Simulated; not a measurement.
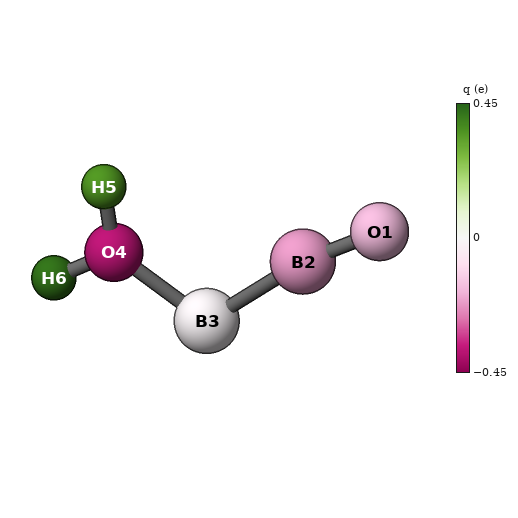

Atoms are coloured by their Mulliken charges. The geometry was computed by an optimisation with PBE0-D4/def2-TZVP. No frequency run is at hand to confirm it as a minimum. Level of theory: RKS PBE0-D4/def2-TZVP.

Question: Which atom carries the highest charge (most positive or least negative)?

Answer: H6 (0.41 e).

Question: And the lowest?

Answer: O4 (−0.37 e).

Give the Mulliken charges atom by atom.

| atom | value (e) |
| --- | --- |
| O1 | −0.17 |
| B2 | −0.21 |
| B3 | −0.01 |
| O4 | −0.37 |
| H5 | 0.35 |
| H6 | 0.41 |

Mulliken values depend strongly on the basis set and can even reverse the polarity of a bond.

Time and hardware: the PBE0-D4/def2-TZVP run behind this (6 atoms in its input) took 17 s of wall time on 2 threads of Arm Neoverse V2. The host was shared with other jobs. The program was a development build.
